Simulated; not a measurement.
# Ca on Pt(111): change of the work function, part 2 of 3

Aim: the work function of Pt(111) at several coverages of Ca (fcc site), and the dipole that each adsorbate carries.

Plane-wave DFT, PBE, built-in PAW.

So far, work function, upper face (eV): step 2 (the clean slab) 5.70.

### 3. The covered slab, k-mesh 4×4×1, coverage 0.111 ML

System of this step: Ca/Pt(111). The cell holds 37 atoms: 36 Pt and 1 Ca. Its edges and angles: a = 8.316 Å, b = 8.316 Å, c = 27.692 Å, α = 90.0°, β = 90.0°, γ = 60.0°. Vacuum lies along c.

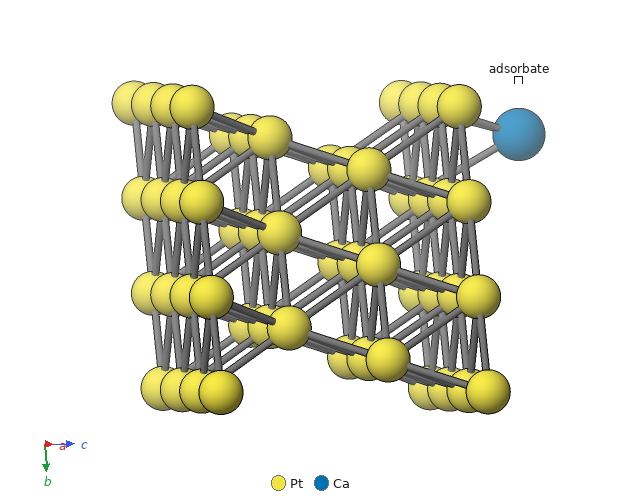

The cell of this step (platinum yellow, calcium blue). Some periodic images of atoms are drawn too.

The clean slab as it ended is repeated in the plane and the adsorbate is set on one face; the cell's size fixes the coverage, and the k-mesh shrinks with it to keep the sampling density about even. Adsorbate and upper layers relax, since the dipole depends on the height.

The input, input.yaml:

```yaml
crystal:
  lattice:
    - [8.3155757468, 1.0e-10, 0.0]
    - [4.1577878733, 7.2014998438, 0.0]
    - [0.0, 0.0, 27.6922762391]
  atoms:
    - { symbol: Pt, position: [0.0, 0.0, 0.3250003691] }
    - { symbol: Pt, position: [0.1111111111, 0.1111111111, 0.4067276001] }
    - { symbol: Pt, position: [0.2222222222, 0.2222222222, 0.4900273431] }
    - { symbol: Pt, position: [0.0, 0.0, 0.5743656938] }
    - { symbol: Pt, position: [0.0, 0.3333333333, 0.3250003691] }
    - { symbol: Pt, position: [0.1111111111, 0.4444444444, 0.4067276001] }
    - { symbol: Pt, position: [0.2222222222, 0.5555555556, 0.4900273431] }
    - { symbol: Pt, position: [0.0, 0.3333333333, 0.5743656938] }
    - { symbol: Pt, position: [0.0, 0.6666666667, 0.3250003691] }
    - { symbol: Pt, position: [0.1111111111, 0.7777777778, 0.4067276001] }
    - { symbol: Pt, position: [0.2222222222, 0.8888888889, 0.4900273431] }
    - { symbol: Pt, position: [0.0, 0.6666666667, 0.5743656938] }
    - { symbol: Pt, position: [0.3333333333, 0.0, 0.3250003691] }
    - { symbol: Pt, position: [0.4444444444, 0.1111111111, 0.4067276001] }
    - { symbol: Pt, position: [0.5555555556, 0.2222222222, 0.4900273431] }
    - { symbol: Pt, position: [0.3333333333, 0.0, 0.5743656938] }
    - { symbol: Pt, position: [0.3333333333, 0.3333333333, 0.3250003691] }
    - { symbol: Pt, position: [0.4444444444, 0.4444444444, 0.4067276001] }
    - { symbol: Pt, position: [0.5555555556, 0.5555555556, 0.4900273431] }
    - { symbol: Pt, position: [0.3333333333, 0.3333333333, 0.5743656938] }
    - { symbol: Pt, position: [0.3333333333, 0.6666666667, 0.3250003691] }
    - { symbol: Pt, position: [0.4444444444, 0.7777777778, 0.4067276001] }
    - { symbol: Pt, position: [0.5555555556, 0.8888888889, 0.4900273431] }
    - { symbol: Pt, position: [0.3333333333, 0.6666666667, 0.5743656938] }
    - { symbol: Pt, position: [0.6666666667, 0.0, 0.3250003691] }
    - { symbol: Pt, position: [0.7777777778, 0.1111111111, 0.4067276001] }
    - { symbol: Pt, position: [0.8888888889, 0.2222222222, 0.4900273431] }
    - { symbol: Pt, position: [0.6666666667, 0.0, 0.5743656938] }
    - { symbol: Pt, position: [0.6666666667, 0.3333333333, 0.3250003691] }
    - { symbol: Pt, position: [0.7777777778, 0.4444444444, 0.4067276001] }
    - { symbol: Pt, position: [0.8888888889, 0.5555555556, 0.4900273431] }
    - { symbol: Pt, position: [0.6666666667, 0.3333333333, 0.5743656938] }
    - { symbol: Pt, position: [0.6666666667, 0.6666666667, 0.3250003691] }
    - { symbol: Pt, position: [0.7777777778, 0.7777777778, 0.4067276001] }
    - { symbol: Pt, position: [0.8888888889, 0.8888888889, 0.4900273431] }
    - { symbol: Pt, position: [0.6666666667, 0.6666666667, 0.5743656938] }
    - { symbol: Ca, position: [0.1111111111, 0.1111111111, 0.6749996309] }
kpoints:
  mp_grid: { grid: [4, 4, 1] }
hamiltonian:
  xc: pbe
scf:
  occupations: { method: fermi_dirac, width: 0.1 }
  convergence: { dr2_threshold: 1.0e-08 }
efield:
  axis: 3
  dipole_correction: true
  ramp_position: 0.97
  ramp_width: 0.06
relax:
  f_tol: 0.02
  max_steps: 60
  constraints:
    - { sites: [0, 1, 4, 5, 8, 9, 12, 13, 16, 17, 20, 21, 24, 25, 28, 29, 32, 33] }
output:
  write_potential: true
  write_density: true
  volumetric_format: npy
```

On the command line:

```bash
$ dft run input.yaml --threads 4 --pin off --max-ram 16384MiB --backend cpu --events-out ev --progress --plain --runs-dir out
```

Numbers of over 12 decimals in the logs are rounded to 6 here.

What it wrote:

```text
[...]
Crystal: 37 atoms, lattice volume = 1658.341 Å³
Basis set: ecut = 420 eV, 32397 PW (Γ), exchange–correlation on 120×120×384 points (8 copies of the dense FFT grid, shifted against one another)
Bands: 395, of which v1, the nominal top of the filled ones, is band 329 counted from 1 (328 counted from 0)
Symmetry: 6 space group operations
[...]
k-points: 4 of 16 (time reversal used)
[...]
SCF iter   1: F=—  HF=-452637.516617 eV  |F-HF|=—  |Δ(HF+E_count)|=         —  Δρ=6.17e-3  dr2=7.20e0  ethr=1.77e-3  p=0.836 e·Å  D=9.13e-2 V/Å  ΔV_dip=-2.53 eV  dr2_dipole=2.61e0  V_vac-E_F(+/−)=2.66/5.19 eV  ⟨swp⟩=7.8  Hψ=6769  notcnv=0  defer=56
[...]
SCF iter  13: F=-452637.469776 eV  HF=-452637.469776 eV  |F-HF|=5.36e-9  |Δ(HF+E_count)|=   2.05e-8  Δρ=3.08e-7  dr2=8.67e-9  ethr=1.52e-12  p=1.057 e·Å  D=1.15e-1 V/Å  ΔV_dip=-3.20 eV  dr2_dipole=1.48e-10  V_vac-E_F(+/−)=2.46/5.66 eV  ⟨swp⟩=7.0  Hψ=10505  notcnv=0
SCF 1 converged in 13 iterations: F = -452637.469776 eV  dr2 = 8.67e-9
[...]
relax step   1: F+E_penalty+E_count = -452637.46977559 eV  Δ(F+E_penalty+E_count) = +0.000e0 eV  max|allowed force component| = 2.396e0 eV/Å  Δτ_max = 0.0000 Å  (13 SCF iters, accepted)
[...]
SCF iter  11: F=-452638.004229 eV  HF=-452638.004229 eV  |F-HF|=7.97e-9  |Δ(HF+E_count)|=   1.33e-7  Δρ=4.31e-7  dr2=9.49e-9  ethr=1.52e-12  p=1.116 e·Å  D=1.22e-1 V/Å  ΔV_dip=-3.37 eV  dr2_dipole=4.20e-10  V_vac-E_F(+/−)=2.28/5.65 eV  ⟨swp⟩=7.5  Hψ=10621  notcnv=0
SCF 2 converged in 11 iterations: F = -452638.004229 eV  dr2 = 9.49e-9
relax step   2: F+E_penalty+E_count = -452638.00422869 eV  Δ(F+E_penalty+E_count) = -5.345e-1 eV  max|allowed force component| = 2.033e0 eV/Å  Δτ_max = 0.1949 Å  (11 SCF iters, accepted)
SCF iter   1: F=—  HF=-452638.389028 eV  |F-HF|=—  |Δ(HF+E_count)|=         —  Δρ=2.87e-3  dr2=5.02e-1  ethr=5.87e-4  p=1.116 e·Å  D=1.22e-1 V/Å  ΔV_dip=-3.37 eV  dr2_dipole=1.25e-1  V_vac-E_F(+/−)=2.29/5.66 eV  ⟨swp⟩=7.0  Hψ=5516  notcnv=0  defer=105
[...]
SCF iter  12: F=-452638.343729 eV  HF=-452638.343729 eV  |F-HF|=2.68e-9  |Δ(HF+E_count)|=   2.38e-8  Δρ=1.62e-7  dr2=1.38e-9  ethr=1.52e-12  p=1.080 e·Å  D=1.18e-1 V/Å  ΔV_dip=-3.26 eV  dr2_dipole=8.93e-11  V_vac-E_F(+/−)=2.39/5.65 eV  ⟨swp⟩=8.0  Hψ=9174  notcnv=0
SCF 3 converged in 12 iterations: F = -452638.343729 eV  dr2 = 1.38e-9
[...]
relax step   3: F+E_penalty+E_count = -452638.34372875 eV  Δ(F+E_penalty+E_count) = -3.395e-1 eV  max|allowed force component| = 8.281e-1 eV/Å  Δτ_max = 0.1970 Å  (12 SCF iters, accepted)
[...]
relax step   4: F+E_penalty+E_count = -452638.39447195 eV  Δ(F+E_penalty+E_count) = -5.074e-2 eV  max|allowed force component| = 5.052e-1 eV/Å  Δτ_max = 0.1945 Å  (12 SCF iters, accepted)
[...]
relax step   5: F+E_penalty+E_count = -452638.40838401 eV  Δ(F+E_penalty+E_count) = -1.391e-2 eV  max|allowed force component| = 2.016e-2 eV/Å  Δτ_max = 0.0440 Å  (10 SCF iters, accepted)
SCF iter   1: F=—  HF=-452638.410132 eV  |F-HF|=—  |Δ(HF+E_count)|=         —  Δρ=1.96e-4  dr2=1.59e-3  ethr=1.92e-6  p=1.013 e·Å  D=1.11e-1 V/Å  ΔV_dip=-3.06 eV  dr2_dipole=4.85e-4  V_vac-E_F(+/−)=2.59/5.65 eV  ⟨swp⟩=2.5  Hψ=2688  notcnv=0  defer=111
[...]
SCF iter   9: F=-452638.408446 eV  HF=-452638.408446 eV  |F-HF|=5.47e-9  |Δ(HF+E_count)|=   1.20e-8  Δρ=1.91e-7  dr2=1.21e-9  ethr=1.52e-12  p=1.015 e·Å  D=1.11e-1 V/Å  ΔV_dip=-3.07 eV  dr2_dipole=2.34e-11  V_vac-E_F(+/−)=2.58/5.65 eV  ⟨swp⟩=8.2  Hψ=9179  notcnv=0
SCF 6 converged in 9 iterations: F = -452638.408446 eV  dr2 = 1.21e-9
relax step   6: F+E_penalty+E_count = -452638.40844557 eV  Δ(F+E_penalty+E_count) = -6.155e-5 eV  max|allowed force component| = 9.315e-3 eV/Å  Δτ_max = 0.0047 Å  (9 SCF iters, accepted)
NSCF: frozen V_eff on 4 k-points
[...]
WARN: The output density's exchange-correlation potential varies sharply where the density is thin. Do not read a vacuum level from v_tot or v_xc, or from such a field of the output density. On a cell that repeats whose density bears no net charge and no dipole along the vacuum's axis use v_es (v_loc + v_h of the components); under efield.dipole_correction with no amplitude use v_es + v_field, which holds any externa [...]
SCF converged after 9 iterations
Free energy (F): -452638.408446 eV
[...]
Internal energy: -452636.493181 eV  (E = F + TS)
E sigma→0 (E₀):  -452637.450813 eV
Entropy (-TS):   -1.915264 eV (-51.764 meV/atom)
Fermi energy:    5.054455 eV
Dipole field:    D = 0.110743 V/Å  (p = 1.014913 e·Å, saw-weighted, corrected)
Work function:   Φ+ = 2.5829 eV   Φ− = 5.6496 eV
[...]
--- Forces (eV/Å), atoms counted from 1 ---
  atom   1  Pt     0.00850508     0.00491041    -0.49126543
  atom   2  Pt     0.00000000    -0.00000000     0.57819576
  atom   3  Pt     0.00009517     0.00005495    -0.00015858
  atom   4  Pt     0.00237126     0.00136905     0.00164827
  atom   5  Pt     0.00000000    -0.00982082    -0.49126543
  atom   6  Pt     0.01745871     0.01307720     0.49832348
  atom   7  Pt     0.00127451    -0.00073584     0.00176466
  atom   8  Pt     0.00000000    -0.00273810     0.00164827
  atom   9  Pt    -0.00052005     0.00030025    -0.48433136
  atom  10  Pt    -0.00259584    -0.02165829     0.49832348
  atom  11  Pt     0.00000000    -0.00010990    -0.00015858
  atom  12  Pt     0.00806709    -0.00465754     0.00596056
  atom  13  Pt    -0.00850508     0.00491041    -0.49126543
  atom  14  Pt     0.02005455     0.00858108     0.49832348
  atom  15  Pt    -0.00000000     0.00147168     0.00176466
  atom  16  Pt    -0.00237126     0.00136905     0.00164827
  atom  17  Pt    -0.00395580    -0.00228388    -0.47149486
  atom  18  Pt     0.00000000    -0.00000000     0.56567332
  atom  19  Pt    -0.00127451    -0.00073584     0.00176466
  atom  20  Pt     0.00031579     0.00018232    -0.00035785
  atom  21  Pt    -0.00000000     0.00456777    -0.47149486
  atom  22  Pt     0.00259584    -0.02165829     0.49832348
  atom  23  Pt     0.00015969    -0.00009219     0.00023634
  atom  24  Pt     0.00000000    -0.00036464    -0.00035785
  atom  25  Pt     0.00000000    -0.00060050    -0.48433136
  atom  26  Pt    -0.02005455     0.00858108     0.49832348
  atom  27  Pt    -0.00009517     0.00005495    -0.00015858
  atom  28  Pt    -0.00000000     0.00931507     0.00596056
  atom  29  Pt     0.00395580    -0.00228388    -0.47149486
  atom  30  Pt    -0.01745871     0.01307720     0.49832348
  atom  31  Pt    -0.00000000     0.00018439     0.00023634
  atom  32  Pt    -0.00031579     0.00018232    -0.00035785
  atom  33  Pt     0.00052005     0.00030025    -0.48433136
  atom  34  Pt     0.00000000    -0.00000000     0.18123639
  atom  35  Pt    -0.00015969    -0.00009219     0.00023634
  atom  36  Pt    -0.00806709    -0.00465754     0.00596056
  atom  37  Ca     0.00000000     0.00000000    -0.00106278
  max |Σ_I F_I| component: 1.12e-5 eV/Å
--- Band table (eV) ---
  k-point 0: bands = [... 325 lower, 4.6784, 4.6784, 4.6903, 4.6903, 4.6976, 4.6984, 4.6984, 4.7489, ... 62 higher]
  k-point 1: bands = [... 325 lower, 4.9037, 4.9128, 4.9149, 4.9603, 5.0090, 5.0578, 5.1091, 5.1113, ... 62 higher]
  k-point 2: bands = [... 325 lower, 5.0316, 5.0380, 5.0415, 5.0513, 5.0548, 5.2410, 5.3331, 5.3447, ... 62 higher]
  k-point 3: bands = [... 325 lower, 4.9322, 5.0560, 5.1306, 5.1449, 5.1482, 5.1583, 5.1755, 5.1860, ... 62 higher]
--- Relaxed structure (6 steps of the walk, 6 accepted, 0 SCFs on fresh bases) ---
  F+E_penalty+E_count = -452638.40844557 eV   max|allowed force component| = 9.315e-3 eV/Å
  atoms:
    - { symbol: Pt, position: [1.1111113280699722e-11, 1.111111328069972e-11, 0.325000] }
    - { symbol: Pt, position: [0.111111, 0.111111, 0.4067276001] }
    - { symbol: Pt, position: [0.222231, 0.222231, 0.490530] }
    - { symbol: Pt, position: [-0.00224522, -0.00224522, 0.575737] }
    - { symbol: Pt, position: [1.1111139786024182e-11, 0.333333, 0.325000] }
    - { symbol: Pt, position: [0.111111, 0.444444, 0.4067276001] }
    - { symbol: Pt, position: [0.222655, 0.555339, 0.490623] }
    - { symbol: Pt, position: [-0.00224522, 0.337824, 0.575737] }
    - { symbol: Pt, position: [-2.222211303859467e-11, 0.666667, 0.325000] }
    - { symbol: Pt, position: [0.111111, 0.777778, 0.4067276001] }
    - { symbol: Pt, position: [0.222231, 0.888871, 0.490530] }
    - { symbol: Pt, position: [-0.000341074, 0.666837, 0.574912] }
    - { symbol: Pt, position: [0.333333, 1.1111113280699717e-11, 0.325000] }
    - { symbol: Pt, position: [0.444444, 0.111111, 0.4067276001] }
    - { symbol: Pt, position: [0.555339, 0.222655, 0.490623] }
    - { symbol: Pt, position: [0.337824, -0.00224522, 0.575737] }
    - { symbol: Pt, position: [0.333333, 0.333333, 0.325000] }
    - { symbol: Pt, position: [0.444444, 0.444444, 0.4067276001] }
    - { symbol: Pt, position: [0.555339, 0.555339, 0.490623] }
    - { symbol: Pt, position: [0.333480, 0.333480, 0.575903] }
    - { symbol: Pt, position: [0.333333, 0.666667, 0.325000] }
    - { symbol: Pt, position: [0.444444, 0.777778, 0.4067276001] }
    - { symbol: Pt, position: [0.555999, 0.888667, 0.489807] }
    - { symbol: Pt, position: [0.333480, 0.666373, 0.575903] }
    - { symbol: Pt, position: [0.666667, -2.2222204306928902e-11, 0.325000] }
    - { symbol: Pt, position: [0.777778, 0.111111, 0.4067276001] }
    - { symbol: Pt, position: [0.888871, 0.222231, 0.490530] }
    - { symbol: Pt, position: [0.666837, -0.000341074, 0.574912] }
    - { symbol: Pt, position: [0.666667, 0.333333, 0.325000] }
    - { symbol: Pt, position: [0.777778, 0.444444, 0.4067276001] }
    - { symbol: Pt, position: [0.888667, 0.555999, 0.489807] }
    - { symbol: Pt, position: [0.666373, 0.333480, 0.575903] }
    - { symbol: Pt, position: [0.666667, 0.666667, 0.325000] }
    - { symbol: Pt, position: [0.777778, 0.777778, 0.4067276001] }
    - { symbol: Pt, position: [0.888667, 0.888667, 0.489807] }
    - { symbol: Pt, position: [0.666837, 0.666837, 0.574912] }
    - { symbol: Ca, position: [0.111111, 0.111111, 0.655437] }
```

The job ended after 17 min (4 threads of Arm Neoverse V1, shared host; peak memory 11 GiB).

Relaxation path:

```csv
step,energy less that of the first step (eV),largest force component (eV/Å)
1,0.0000,2.3959
2,-0.5345,2.0328
3,-0.8740,0.8281
4,-0.9247,0.5052
5,-0.9386,0.0202
6,-0.9387,0.0093
```

Forces are held to the 6 operations that the run works with; a distortion that breaks them can't arise in this run.

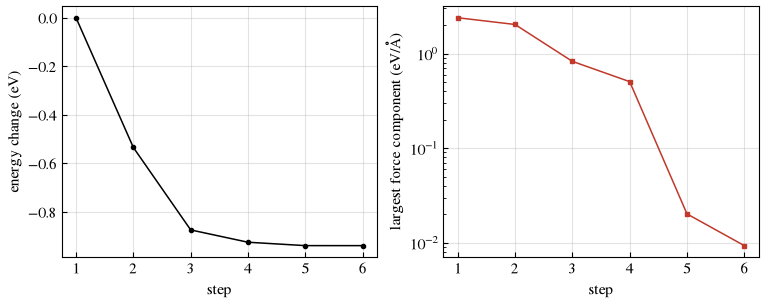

Energy and largest force along the relaxation.

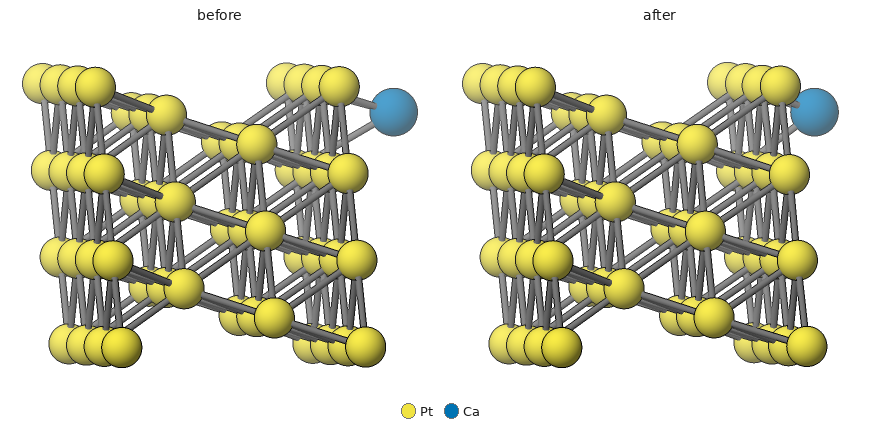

The structure before and after the relaxation, drawn at the same scale.

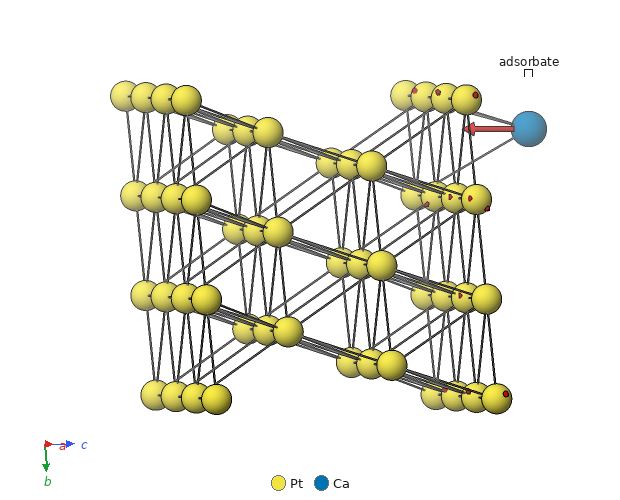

Displacements in the relaxation, exaggerated; the longest in the cell stands for 0.54 Å. Some periodic images of atoms are drawn too.

The atoms that moved most (Å):

```
atom      dx      dy      dz  length
Ca37   0.000   0.000  -0.542   0.542
Pt16   0.028  -0.016   0.038   0.050
 Pt4  -0.028  -0.016   0.038   0.050
 Pt8   0.000   0.032   0.038   0.050
Pt24   0.000  -0.002   0.043   0.043
Pt20   0.002   0.001   0.043   0.043
Pt32  -0.002   0.001   0.043   0.043
 Pt7   0.003  -0.002   0.017   0.017
```

The relaxed structure:

```xyz
37
Lattice="8.3156 0.0000 0.0000 4.1578 7.2015 0.0000 0.0000 0.0000 27.6923" Properties=species:S:1:pos:R:3
Pt    0.0000    0.0000    9.0000
Pt    1.3859    0.8002   11.2632
Pt    2.7720    1.6004   13.5839
Pt   -0.0280   -0.0162   15.9435
Pt    1.3859    2.4005    9.0000
Pt    2.7719    3.2007   11.2632
Pt    4.1605    3.9993   13.5865
Pt    1.3859    2.4328   15.9435
Pt    2.7719    4.8010    9.0000
Pt    4.1578    5.6012   11.2632
Pt    5.5437    6.4012   13.5839
Pt    2.7697    4.8022   15.9206
Pt    2.7719    0.0000    9.0000
Pt    4.1578    0.8002   11.2632
Pt    5.5437    1.6034   13.5865
Pt    2.7999   -0.0162   15.9435
Pt    4.1578    2.4005    9.0000
Pt    5.5437    3.2007   11.2632
Pt    6.9270    3.9993   13.5865
Pt    4.1596    2.4016   15.9481
Pt    5.5437    4.8010    9.0000
Pt    6.9296    5.6012   11.2632
Pt    8.3183    6.3997   13.5639
Pt    5.5437    4.7989   15.9481
Pt    5.5437    0.0000    9.0000
Pt    6.9296    0.8002   11.2632
Pt    8.3155    1.6004   13.5839
Pt    5.5437   -0.0025   15.9206
Pt    6.9296    2.4005    9.0000
Pt    8.3156    3.2007   11.2632
Pt    9.7015    4.0040   13.5639
Pt    6.9278    2.4016   15.9481
Pt    8.3156    4.8010    9.0000
Pt    9.7015    5.6012   11.2632
Pt   11.0847    6.3997   13.5639
Pt    8.3177    4.8022   15.9206
Ca    1.3859    0.8002   18.1506
```

Numbers from this step:

| Property | Result |
| --- | --- |
| energy at zero smearing | -452637.4508 eV |
| work function, upper face | 2.583 eV |
| work function, lower face | 5.650 eV |
| dipole along the normal | 1.015 e·Å |
| step between the vacuum levels | -3.067 eV |

Running mean over 2.263 Å of the planar mean; the ramp of the sawtooth is left out. Table of electron's electrostatic potential energy less the Fermi level by z:

```
z (Å)  electron's electrostatic potential energy less the Fermi level (eV)
    4                                                                 5.65
    6                                                                 5.59
    8                                                                -4.98
   10                                                                -12.1
   12                                                                -11.7
   14                                                                -11.7
   16                                                                -11.5
   18                                                                 1.95
   20                                                                 2.49
   22                                                                 2.58
   24                                                                 2.58
```

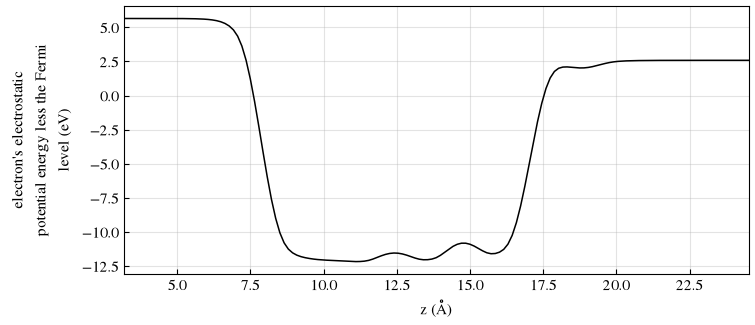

Electron's electrostatic potential energy less the Fermi level against z.

The relaxation took 6 steps and lowered the energy by 0.94 eV; the largest force on the free atoms ends at 0.0093 eV/Å.

The covered face has 2.58 eV, -3.12 eV against the clean one; the bare back face has moved by -0.02 eV, a measure of how thin the slab is.

[end of part 2 of 3]

[Logs are printed without paths, hosts, clocks, repeated set-up lines and the standing remarks that a program may print on its own settings, such as how far it seeks lower states.]

[Hosts, paths, dates, database ids (printed as entryN), source tags and the programs' standing remarks are cut or masked in the printed files.]

[Maps of the electrostatic potential energy from the program leave out the sawtooth potential of an applied field or a dipole correction, so their vacuum need not be flat; planar profiles and work functions include it.]
